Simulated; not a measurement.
# BSe2: candidate structures

Which of 2 starting structures gives the lowest energy for BSe2? Each is relaxed alike.

Program: an electronic-structure code. Level of theory: DFT PBE, scalar-relativistic, plane waves, PAW. These are calculated values, not measurements.

1 further run of the same task is left out (it didn't finish).

## (1) Starting point

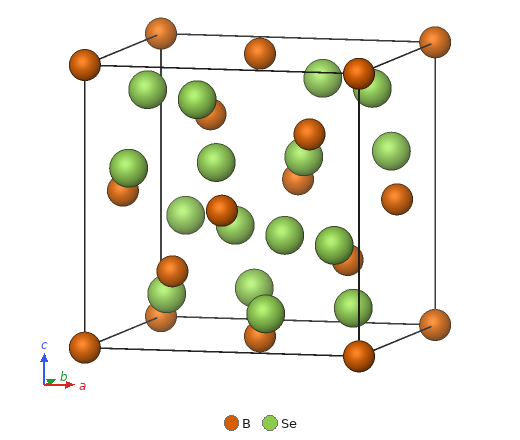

The starting structure, seen slightly off an axis (boron orange, selenium green). Atoms on the faces are drawn again on the opposite ones. The cell drawn here is the conventional one.

Coordinates:

```
CELL_PARAMETERS angstrom
0.00000 3.89820 3.89820
3.89820 0.00000 3.89820
3.89820 3.89820 0.00000
ATOMIC_POSITIONS crystal
B 0.00000 0.00000 0.00000
B 0.25000 0.25000 0.25000
Se 0.62500 0.62500 0.62500
Se 0.12500 0.62500 0.62500
Se 0.62500 0.62500 0.12500
Se 0.62500 0.12500 0.62500
```

This is candidate A: cubic Laves (C15) type (Fd-3m, No. 227).

## (2) Probe: one point at the start (candidate A)

input.yaml

```yaml
crystal:
  lattice:
    - [0.0, 3.8982031071, 3.8982031071]
    - [3.8982031071, 0.0, 3.8982031071]
    - [3.8982031071, 3.8982031071, 0.0]
  atoms:
    - { symbol: B, position: [0.0, 0.0, 0.0] }
    - { symbol: B, position: [0.25, 0.25, 0.25] }
    - { symbol: Se, position: [0.625, 0.625, 0.625] }
    - { symbol: Se, position: [0.125, 0.625, 0.625] }
    - { symbol: Se, position: [0.625, 0.625, 0.125] }
    - { symbol: Se, position: [0.625, 0.125, 0.625] }
basis:
  ecutwfc: 420
kpoints:
  mp_grid: { grid: [4, 4, 4] }
hamiltonian:
  xc: pbe
scf:
  occupations: { method: gaussian, width: 0.1 }
  lower_state_search: "off"
output:
  forces: true
  stress: true
  eigenvalues: true
```

On the command line:

```bash
$ dft run input.yaml --threads 1 --pin off --max-ram 2560MiB --backend cpu --events-out ev --progress --plain --runs-dir out
```

Output, cut to the lines that bear on the results:

```text
Warning: RAYON_NUM_THREADS=1 ignored (pool sized by the plan → 1); use --threads N
[...]
Pseudopotentials: kind: paw
Pseudopotential: B, paw, valence charge 3, recommended cutoff 420 eV (normal), B.paw
Pseudopotential: Se, paw, valence charge 16, recommended cutoff 420 eV (normal), Se.paw
Functional definition: PBE
[...]
Crystal: 6 atoms, lattice volume = 118.474 Å³
Basis set: ecut = 420 eV, 2277 PW (Γ), exchange–correlation on 80×80×80 points (8 copies of the dense FFT grid, shifted against one another)
Bands: 42, of which v1, the nominal top of the filled ones, is band 35 counted from 1 (34 counted from 0)
Symmetry: 48 space group operations
Space group: Fd-3m (ITA 227), of the structure as read, at distance tolerance 4.9e-5 Å
[...]
SCF converged after 7 iterations
Free energy (F): -22176.583018 eV
[...]
E sigma→0 (E₀):  -22176.557201 eV
Entropy (-TS):   -0.051634 eV (-8.606 meV/atom)
Fermi energy:    8.784940 eV
[...]
--- Forces (eV/Å), atoms counted from 1 ---
  atom   1  B      0.00000000    -0.00000000     0.00000000
  atom   2  B      0.00000000    -0.00000000     0.00000000
  atom   3  Se     0.00000000    -0.00000000    -0.00000000
  atom   4  Se     0.00000000    -0.00000000     0.00000000
  atom   5  Se     0.00000000    -0.00000000     0.00000000
  atom   6  Se     0.00000000     0.00000000    -0.00000000
[...]
--- Stress (GPa, compression-positive) ---
        4.486782      -0.000000      -0.000000
        0.000000       4.486782      -0.000000
       -0.000000      -0.000000       4.486782
  P = ⅓ Tr σ = 4.4868 GPa (44.868 kbar)
--- Band table (eV; the first three rows and the last of 8) ---
[...]
```

It took 2.2 s on 1 thread of Intel Xeon Platinum 8488C (Sapphire Rapids), shared host; peak memory 0.41 GiB.

From the probe: pressure 4.5 GPa, largest force 0.00 eV/Å, gap on this mesh none (metal). With stress or forces this large, a rough relaxation on a coarse mesh goes ahead of the careful one.

## (3) Rough relaxation on the coarse mesh (candidate A)

input.yaml: that of step 2 with these lines changed.

```diff
@@ -25 +25,6 @@
   eigenvalues: true
+relax:
+  adjacent_minimum: "off"
+  f_tol: 0.04
+  max_steps: 70
+  cell: { stress_tol: 0.4 }
```

On the command line:

```bash
$ dft run input.yaml --threads 1 --pin off --max-ram 2560MiB --backend cpu --events-out ev --progress --plain --runs-dir out
```

Output:

```text
Warning: RAYON_NUM_THREADS=1 ignored (pool sized by the plan → 1); use --threads N
Engine: dft, x86_64-unknown-linux-gnu
Pseudopotentials: kind: paw
Pseudopotential: B, paw, valence charge 3, recommended cutoff 420 eV (normal), B.paw
Pseudopotential: Se, paw, valence charge 16, recommended cutoff 420 eV (normal), Se.paw
Functional definition: PBE
  parameter kappa = 0.804
  parameter beta = 0.06672455060314922
  exchange = pbe_x(kappa = kappa, mu = beta*pi^2/3)
  correlation = pbe_c(beta = beta)
Crystal: 6 atoms, lattice volume = 118.474 Å³
Basis set: ecut = 420 eV, 2277 PW (Γ), exchange–correlation on 80×80×80 points (8 copies of the dense FFT grid, shifted against one another)
Bands: 42, of which v1, the nominal top of the filled ones, is band 35 counted from 1 (34 counted from 0)
Symmetry: 48 space group operations
Space group: Fd-3m (ITA 227), of the structure as read, at distance tolerance 4.9e-5 Å
k-points: 8 of 64
Non-local potential: B, projectors of the file, l = 0: 2, l = 1: 2, l = 2: 1
Non-local potential: Se, projectors of the file, l = 0: 2, l = 1: 2, l = 2: 3, l = 3: 1
PAW form: soft (Blöchl's): semilocal exchange-correlation on the pseudo side does not see the compensation charge
PAW one-centre angular grid: B, 110 points (default); XC on 64 Gauss nodes
PAW one-centre angular grid: Se, 590 points (default); XC on 64 Gauss nodes
Initial density: superposition of atomic densities (neutral atoms: chi_scale 0, normalization atom), corrected by the library's trained network
Initial wavefunctions: pseudopotential atomic-orbital guess
Functional: x = pbe(κ = 0.804, μ = 0.2195149727645171), c = pbe(β = 0.06672455060314922)
SCF iter   1: F=—  HF=-22176.582674 eV  |F-HF|=—  |Δ(HF+E_count)|=         —  Δρ=2.43e-3  dr2=1.31e-2  ethr=1.77e-3  ⟨swp⟩=7.2  Hψ=1238  notcnv=0
preconditioner: auto → Kerker (q_TF=auto, 2.499 Å⁻¹)  [metal: Δε(μ)=0.091 eV  Ē_g=7.709 eV  σ=0.100 eV  W_gap=0.43  n_scr=26 (ndim 8)  ℏωp=18.7 eV  f_vac=0.000  D(μ)=9.82/eV (n_scr^D=112)]
SCF iter   2: F=—  HF=-22176.582622 eV  |F-HF|=—  |Δ(HF+E_count)|=   5.20e-5  Δρ=1.43e-3  dr2=4.75e-3  ethr=1.87e-5  ⟨swp⟩=1.4  Hψ=420  notcnv=0
SCF iter   3: F=—  HF=-22176.583168 eV  |F-HF|=—  |Δ(HF+E_count)|=   5.46e-4  Δρ=2.33e-4  dr2=6.34e-5  ethr=6.79e-6  ⟨swp⟩=2.6  Hψ=602  notcnv=0
SCF iter   4: F=—  HF=-22176.583014 eV  |F-HF|=—  |Δ(HF+E_count)|=   1.53e-4  Δρ=1.69e-4  dr2=2.67e-5  ethr=9.06e-8  ⟨swp⟩=2.0  Hψ=610  notcnv=0
SCF iter   5: F=—  HF=-22176.583019 eV  |F-HF|=—  |Δ(HF+E_count)|=   4.52e-6  Δρ=5.87e-5  dr2=6.75e-6  ethr=3.82e-8  ⟨swp⟩=2.0  Hψ=611  notcnv=0
SCF iter   6: F=—  HF=-22176.583018 eV  |F-HF|=—  |Δ(HF+E_count)|=   8.69e-7  Δρ=1.68e-5  dr2=5.35e-7  ethr=9.64e-9  ⟨swp⟩=2.2  Hψ=611  notcnv=0
SCF iter   7: F=-22176.583018 eV  HF=-22176.583018 eV  |F-HF|=2.29e-8  |Δ(HF+E_count)|=   1.37e-7  Δρ=3.36e-6  dr2=2.38e-8  ethr=1.43e-10  ⟨swp⟩=6.1  Hψ=1356  notcnv=0
SCF 1 converged in 7 iterations: F = -22176.583018 eV  dr2 = 2.38e-8
relax step   1: F+E_penalty+E_count = -22176.58301789 eV  Δ(F+E_penalty+E_count) = +0.000e0 eV  max|allowed force component| = 1.002e-17 eV/Å  Δτ_max = 0.0000 Å  P = +4.487 GPa  Ω = 118.474 Å³  (7 SCF iters, dr2 threshold 1.00e-7 eV, accepted)
Crystal: 6 atoms, lattice volume = 132.214 Å³
Basis set: ecut = 420 eV, 2637 PW (Γ), exchange–correlation on 80×80×80 points (8 copies of the dense FFT grid, shifted against one another)
Initial density: handed on by an earlier stage of this run
Initial wavefunctions: those handed on with the density
iter 1 solved again at ethr=9.93e-4 eV; its pass at ethr=3.10e-3 eV (dr2=6.95e-1 eV) is discarded
SCF iter   1: F=—  HF=-22176.813081 eV  |F-HF|=—  |Δ(HF+E_count)|=         —  Δρ=1.21e-2  dr2=6.96e-1  ethr=9.93e-4  ⟨swp⟩=1.0  Hψ=1766  notcnv=0
preconditioner: auto → Kerker (q_TF=auto, 2.454 Å⁻¹)  [metal: Δε(μ)=0.087 eV  Ē_g=7.284 eV  σ=0.100 eV  W_gap=0.39  n_scr=26 (ndim 8)  ℏωp=17.7 eV  f_vac=0.000  D(μ)=5.43/eV (n_scr^D=58)]
SCF iter   2: F=—  HF=-22176.736291 eV  |F-HF|=—  |Δ(HF+E_count)|=   7.68e-2  Δρ=6.69e-3  dr2=2.34e-1  ethr=9.93e-4  ⟨swp⟩=2.1  Hψ=372  notcnv=0
SCF iter   3: F=—  HF=-22176.712531 eV  |F-HF|=—  |Δ(HF+E_count)|=   2.38e-2  Δρ=3.14e-3  dr2=3.18e-2  ethr=3.35e-4  ⟨swp⟩=2.1  Hψ=430  notcnv=0  defer=2
SCF iter   4: F=—  HF=-22176.709182 eV  |F-HF|=—  |Δ(HF+E_count)|=   3.35e-3  Δρ=5.29e-4  dr2=3.31e-4  ethr=4.54e-5  ⟨swp⟩=1.5  Hψ=442  notcnv=0  defer=2
SCF iter   5: F=—  HF=-22176.709283 eV  |F-HF|=—  |Δ(HF+E_count)|=   1.01e-4  Δρ=5.40e-4  dr2=1.56e-3  ethr=4.73e-7  ⟨swp⟩=2.0  Hψ=627  notcnv=0  defer=2
SCF iter   6: F=—  HF=-22176.709159 eV  |F-HF|=—  |Δ(HF+E_count)|=   1.23e-4  Δρ=2.13e-4  dr2=1.72e-4  ethr=4.73e-7  ⟨swp⟩=2.0  Hψ=417  notcnv=0  defer=2
SCF iter   7: F=—  HF=-22176.709145 eV  |F-HF|=—  |Δ(HF+E_count)|=   1.44e-5  Δρ=6.91e-5  dr2=1.56e-5  ethr=2.46e-7  ⟨swp⟩=1.0  Hψ=328  notcnv=0  defer=2
SCF iter   8: F=-22176.709144 eV  HF=-22176.709145 eV  |F-HF|=2.35e-7  |Δ(HF+E_count)|=   3.30e-7  Δρ=8.98e-6  dr2=3.43e-7  ethr=8.57e-10  ⟨swp⟩=6.0  Hψ=1489  notcnv=0
SCF 2 converged in 8 iterations: F = -22176.709144 eV  dr2 = 3.43e-7
relax step   2: F+E_penalty+E_count = -22176.70914442 eV  Δ(F+E_penalty+E_count) = -1.261e-1 eV  max|allowed force component| = 3.315e-17 eV/Å  Δτ_max = 0.0000 Å  P = -1.099 GPa  Ω = 132.214 Å³  energy of the carried Pulay correction = -2.250e-3 eV  (8 SCF iters, dr2 threshold 6.00e-7 eV, accepted)
Crystal: 6 atoms, lattice volume = 129.266 Å³
Basis set: ecut = 420 eV, 2565 PW (Γ), exchange–correlation on 80×80×80 points (8 copies of the dense FFT grid, shifted against one another)
iter 1 solved again at ethr=6.05e-5 eV; its pass at ethr=3.10e-3 eV (dr2=4.24e-2 eV) is discarded
SCF iter   1: F=—  HF=-22176.725087 eV  |F-HF|=—  |Δ(HF+E_count)|=         —  Δρ=2.98e-3  dr2=4.14e-2  ethr=6.05e-5  ⟨swp⟩=1.0  Hψ=1548  notcnv=0
preconditioner: auto → Resta (q_TF=auto, 2.463 Å⁻¹)  ε∞=7.0  [insulator: Δε(μ)=0.131 eV  Ē_g=7.284 eV  σ=0.100 eV  W_gap=0.57  n_scr=26 (ndim 8)  ℏωp=17.9 eV  f_vac=0.000  D(μ)=7.30/eV (n_scr^D=64)  ε∞_Penn≈7.0]
SCF iter   2: F=—  HF=-22176.721894 eV  |F-HF|=—  |Δ(HF+E_count)|=   3.19e-3  Δρ=1.46e-3  dr2=1.00e-2  ethr=5.91e-5  ⟨swp⟩=1.0  Hψ=336  notcnv=0
SCF iter   3: F=—  HF=-22176.720907 eV  |F-HF|=—  |Δ(HF+E_count)|=   9.87e-4  Δρ=1.41e-4  dr2=2.69e-5  ethr=1.43e-5  ⟨swp⟩=1.4  Hψ=350  notcnv=0
SCF iter   4: F=—  HF=-22176.720952 eV  |F-HF|=—  |Δ(HF+E_count)|=   4.51e-5  Δρ=4.10e-5  dr2=6.04e-6  ethr=3.85e-8  ⟨swp⟩=2.0  Hψ=624  notcnv=0
SCF iter   5: F=—  HF=-22176.720951 eV  |F-HF|=—  |Δ(HF+E_count)|=   1.56e-6  Δρ=1.38e-5  dr2=7.25e-7  ethr=8.63e-9  ⟨swp⟩=2.0  Hψ=613  notcnv=0
SCF iter   6: F=-22176.720951 eV  HF=-22176.720951 eV  |F-HF|=6.72e-9  |Δ(HF+E_count)|=   2.00e-8  Δρ=3.21e-6  dr2=1.52e-8  ethr=8.57e-10  ⟨swp⟩=5.2  Hψ=1401  notcnv=0
SCF 3 converged in 6 iterations: F = -22176.720951 eV  dr2 = 1.52e-8
relax step   3: F+E_penalty+E_count = -22176.72095060 eV  Δ(F+E_penalty+E_count) = -1.181e-2 eV  max|allowed force component| = 4.183e-17 eV/Å  Δτ_max = 0.0000 Å  P = -0.113 GPa  Ω = 129.266 Å³  energy of the carried Pulay correction = -1.788e-3 eV  (6 SCF iters, dr2 threshold 6.00e-7 eV, accepted)
Initial wavefunctions: pseudopotential atomic-orbital guess (no wavefunctions were taken with the density)
iter 1 solved again at ethr=2.91e-7 eV; its pass at ethr=3.10e-3 eV (dr2=2.04e-4 eV) is discarded
SCF iter   1: F=—  HF=-22176.709322 eV  |F-HF|=—  |Δ(HF+E_count)|=         —  Δρ=1.08e-3  dr2=3.57e-5  ethr=2.91e-7  ⟨swp⟩=2.6  Hψ=1851  notcnv=0
preconditioner: auto → Resta (q_TF=auto, 2.463 Å⁻¹)  ε∞=7.0  [insulator: Δε(μ)=0.145 eV  Ē_g=7.306 eV  σ=0.100 eV  W_gap=0.56  n_scr=26 (ndim 8)  ℏωp=17.9 eV  f_vac=0.000  D(μ)=6.82/eV (n_scr^D=58)  ε∞_Penn≈7.0]
SCF iter   2: F=—  HF=-22176.719496 eV  |F-HF|=—  |Δ(HF+E_count)|=   1.02e-2  Δρ=5.49e-4  dr2=1.19e-5  ethr=5.11e-8  ⟨swp⟩=2.0  Hψ=424  notcnv=0
SCF iter   3: F=—  HF=-22176.722669 eV  |F-HF|=—  |Δ(HF+E_count)|=   3.17e-3  Δρ=1.26e-4  dr2=8.90e-7  ethr=1.70e-8  ⟨swp⟩=2.0  Hψ=417  notcnv=0
SCF iter   4: F=—  HF=-22176.722840 eV  |F-HF|=—  |Δ(HF+E_count)|=   1.71e-4  Δρ=7.06e-6  dr2=5.06e-9  ethr=1.27e-9  ⟨swp⟩=2.0  Hψ=407  notcnv=0
iter 5 did not close the SCF: its close was put off for the readings that it lacked (scf_convergence_deferred on its scf_iter line)
SCF iter   5: F=-22176.722840 eV  HF=-22176.722840 eV  |F-HF|=1.35e-9  |Δ(HF+E_count)|=   5.17e-7  Δρ=1.13e-6  dr2=2.32e-9  ethr=7.22e-12  ⟨swp⟩=2.0  Hψ=620  notcnv=0
SCF iter   6: F=-22176.722840 eV  HF=-22176.722840 eV  |F-HF|=2.91e-11  |Δ(HF+E_count)|=  4.84e-10  Δρ=4.18e-7  dr2=2.66e-10  ethr=3.31e-12  ⟨swp⟩=1.5  Hψ=1090  notcnv=0
SCF 4 converged in 6 iterations: F = -22176.722840 eV  dr2 = 2.66e-10
relax step   4: F+E_penalty+E_count = -22176.72284005 eV  Δ(F+E_penalty+E_count) = -1.889e-3 eV  max|allowed force component| = 2.949e-17 eV/Å  Δτ_max = 0.0000 Å  P = -0.109 GPa  Ω = 129.266 Å³  stress off target by 1.09e-1 GPa  SCF on the basis re-selected at this cell (its energy is not comparable with the rows above)  (6 SCF iters)
basis re-selected at this cell: Δ(F+E_penalty+E_count) = -1.889e-3 eV, ΔP = +0.005 GPa vs the last step (what re-selecting the basis moved, of the pressure what is left beyond the Pulay correction that the steps carried, after the strain that the cell walked since its last selection, with what the two solves' SCF thresholds leave and, on support functions, any second-order correction that the steps lacked; it is no measure of the basis error at this ecutwfc). This SCF's stress stands 1.09e-1 GPa from its target on what of the cell is left free (relax.cell.stress_tol is 4.00e-1 GPa) and its largest allowed force component is 2.95e-17 eV/Å (relax.f_tol is 4.00e-2 eV/Å): within both
SCF converged after 6 iterations
Free energy (F): -22176.722840 eV
Harris-Foulkes:  -22176.722840 eV  (|F-HF|=2.91e-11)
Internal energy: -22176.688761 eV  (E = F + TS)
E sigma→0 (E₀):  -22176.705800 eV
Entropy (-TS):   -0.034079 eV (-5.680 meV/atom)
Fermi energy:    7.610415 eV
--- Per-component energies (eV) ---
  E_band       = -1605.381148
  E_kinetic    = 525.958687
  E_local      = -11019.302884  (includes V_loc(G=0)·N_el)
  E_nonlocal   = -2341.322178
  E_hartree    = 5407.485514
  E_xc         = -466.526296
  E_vxc        = -449.613366  (∫ρ·V_xc dr)
  E_paw        = -7804.819309  (= ΣΔE_a)
  E_vpaw       = 863.930610  (= ΣTr[D̂ρ^β])
  E_aug_tail   = -0.002299  (compensation charges beyond the density's cutoff)
  E_ewald      = -6478.159995
  E_smearing   = -0.034079  (= −TS)
  E_closure    = 0.000000  (closes the sum)
  Σ components = -22176.722840   (vs F -22176.722840, Δ=0.00e0)
--- Forces (eV/Å), atoms counted from 1 ---
  atom   1  B     -0.00000000    -0.00000000    -0.00000000
  atom   2  B     -0.00000000     0.00000000     0.00000000
  atom   3  Se    -0.00000000     0.00000000     0.00000000
  atom   4  Se     0.00000000    -0.00000000     0.00000000
  atom   5  Se     0.00000000    -0.00000000    -0.00000000
  atom   6  Se     0.00000000    -0.00000000     0.00000000
  max |Σ_I F_I| component: 2.78e-17 eV/Å
--- Stress (GPa, compression-positive) ---
       -0.108631      -0.000000       0.000000
       -0.000000      -0.108631      -0.000000
        0.000000       0.000000      -0.108631
  P = ⅓ Tr σ = -0.1086 GPa (-1.086 kbar)
--- Band table (eV; the first three rows and the last of 8) ---
  k-point 0: bands = ["-41.2052", "-41.1870", "-41.1870", "-41.1870", "-41.1667", "-41.1667", "-41.1619", "-41.1619", "-41.1619", "-41.1441", "-41.1441", "-41.1441", "-41.0674", "-41.0674", "-41.0674", "-41.0652", "-41.0652", "-41.0611", "-41.0611", "-41.0611", "-8.4731", "-4.6866", "-4.6866", "-4.6866", "-0.5440", "1.5632", "2.1442", "2.1442", "2.1442", "3.1785", "3.8927", "3.8927", "6.9204", "6.9204", "6.9204", "9.0316", "9.0316", "9.0316", "9.0382", "9.0382", "9.0382", "11.1428"]
  k-point 1: bands = ["-41.2031", "-41.1880", "-41.1864", "-41.1864", "-41.1656", "-41.1656", "-41.1631", "-41.1607", "-41.1607", "-41.1469", "-41.1469", "-41.1441", "-41.0674", "-41.0668", "-41.0668", "-41.0652", "-41.0652", "-41.0619", "-41.0619", "-41.0611", "-8.2165", "-5.4865", "-4.7323", "-4.7323", "0.2360", "1.1524", "2.4554", "2.4554", "2.7143", "3.6567", "3.8955", "3.8955", "7.2936", "7.4714", "7.4714", "7.7414", "7.7414", "8.0811", "9.0569", "9.2318", "9.2318", "9.6424"]
  k-point 2: bands = ["-41.2004", "-41.1894", "-41.1858", "-41.1858", "-41.1647", "-41.1647", "-41.1643", "-41.1573", "-41.1573", "-41.1515", "-41.1515", "-41.1441", "-41.0674", "-41.0662", "-41.0662", "-41.0647", "-41.0647", "-41.0632", "-41.0632", "-41.0611", "-7.8134", "-6.2906", "-4.7762", "-4.7762", "0.2508", "2.1013", "2.4345", "2.5999", "2.5999", "4.9382", "4.9382", "5.0504", "5.4452", "5.4452", "5.9900", "7.7094", "8.5466", "8.5466", "9.0825", "9.2325", "9.6906", "9.6906"]
  k-point 7: bands = ["-41.1951", "-41.1951", "-41.1848", "-41.1848", "-41.1652", "-41.1652", "-41.1599", "-41.1599", "-41.1542", "-41.1542", "-41.1493", "-41.1493", "-41.0667", "-41.0667", "-41.0652", "-41.0652", "-41.0640", "-41.0640", "-41.0625", "-41.0625", "-7.0965", "-7.0965", "-4.9163", "-4.9163", "1.2217", "1.2217", "2.3846", "2.3846", "4.8057", "4.8057", "5.0514", "5.0514", "5.1503", "5.1503", "7.3404", "7.3404", "8.3539", "8.3539", "8.5409", "8.5409", "9.1240", "9.1240"]
--- Relaxed structure (3 steps of the walk, 3 accepted, 1 SCFs on fresh bases) ---
  F+E_penalty+E_count = -22176.72284005 eV   max|allowed force component| = 2.949e-17 eV/Å   (the final SCF, on the basis selected at the relaxed cell)
  cell:  # Å, volume = 129.2658 Å³
    - [7.643058049343385e-34, 4.013141872735564, 4.013141872735564]
    - [4.013141872735564, 1.9107645123358387e-35, 4.013141872735564]
    - [4.013141872735564, 4.013141872735564, -1.3375351586350926e-34]
  atoms:
    - { symbol: B, position: [-1.2171271056752706e-34, 2.477998737347327e-34, -1.8123957535530985e-34] }
    - { symbol: B, position: [0.24999999999999997, 0.24999999999999997, 0.24999999999999997] }
    - { symbol: Se, position: [0.6249999999999999, 0.6249999999999999, 0.6249999999999999] }
    - { symbol: Se, position: [0.125, 0.6249999999999999, 0.6249999999999998] }
    - { symbol: Se, position: [0.6249999999999999, 0.6249999999999999, 0.125] }
    - { symbol: Se, position: [0.6249999999999999, 0.125, 0.6249999999999998] }
```

It took 14 s on 1 thread of Intel Xeon Platinum 8488C (Sapphire Rapids), shared host; peak memory 0.42 GiB.

The steps of the relaxation:

```csv
step,energy from step 1 (eV/cell),largest force component (eV/Å),pressure (GPa),volume (Å³)
1,0.0000,0.0000,4.49,118.47
2,-0.1261,0.0000,-1.10,132.21
3,-0.1379,0.0000,-0.11,129.27
4,-0.1398,0.0000,-0.11,129.27
```

Step 1 is the start. Step 4 repeats the geometry before it on a plane-wave basis chosen anew for that cell, so its energy need not be comparable with the rows above.

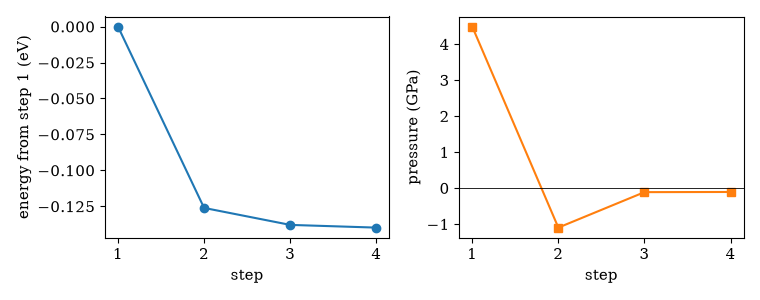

Energy and pressure along the relaxation.

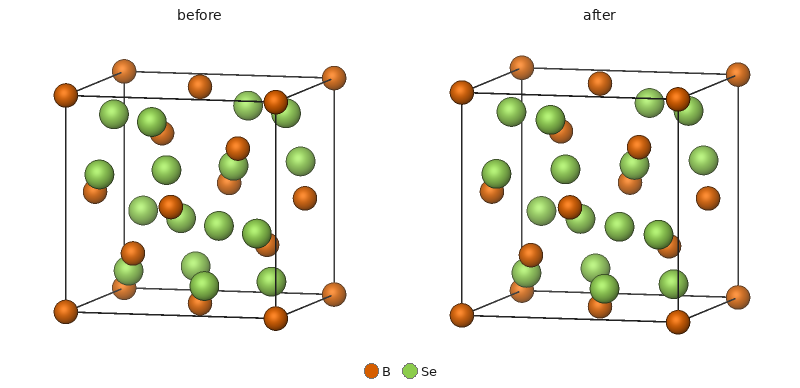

Before and after, at one scale.

Lengths and angles in the start's conventional setting:

|  | before | after | change |
| --- | --- | --- | --- |
| a (Å) | 7.796 | 8.026 | +2.9 % |
| b (Å) | 7.796 | 8.026 | +2.9 % |
| c (Å) | 7.796 | 8.026 | +2.9 % |
| volume (Å³/atom) | 19.75 | 21.54 | +9.1 % |
| shortest distance (Å) | 2.756 | 2.838 | +2.9 % |
| space group (0.01 Å) | Fd-3m | Fd-3m | same |

Forces and stress were held to the start's 48 operations: a distortion of lower symmetry was not tested.

(Continued in part 2 of 4.)
